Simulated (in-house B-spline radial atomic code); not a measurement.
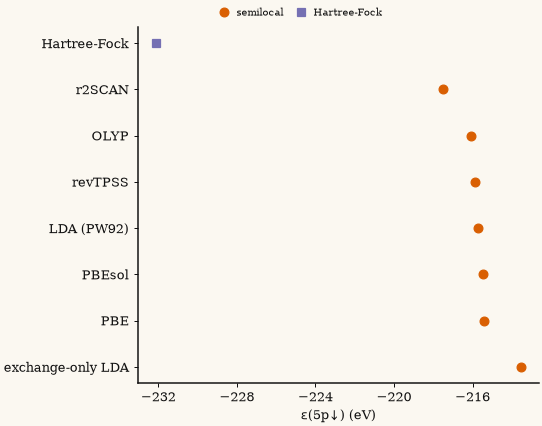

The polonium ion Po⁸⁺ in the configuration [Xe] 4f14 5d8 (high spin). All runs are scalar-relativistic, spin-polarised and spherical, computed with an in-house B-spline radial code (spin-free X2C). Hartree-Fock is the average over the configuration. The plot shows the eigenvalue (eV) of the 5p down orbital by 8 methods.

### How much do the methods differ, and in which order?

The deepest is Hartree-Fock (−232.1) and the shallowest exchange-only LDA (−213.5), a spread of 18.6 eV. In order (eV): Hartree-Fock (−232.1), r2SCAN (−217.5), OLYP (−216.1), revTPSS (−215.9), LDA (PW92) (−215.7), PBEsol (−215.5), PBE (−215.4), exchange-only LDA (−213.5). On the whole, exact exchange removes self-interaction and deepens occupied levels.

Run times: 8 timed runs behind this needed 0.45 to 0.9 s of wall time each (median 0.54 s), on one thread (processor not recorded).
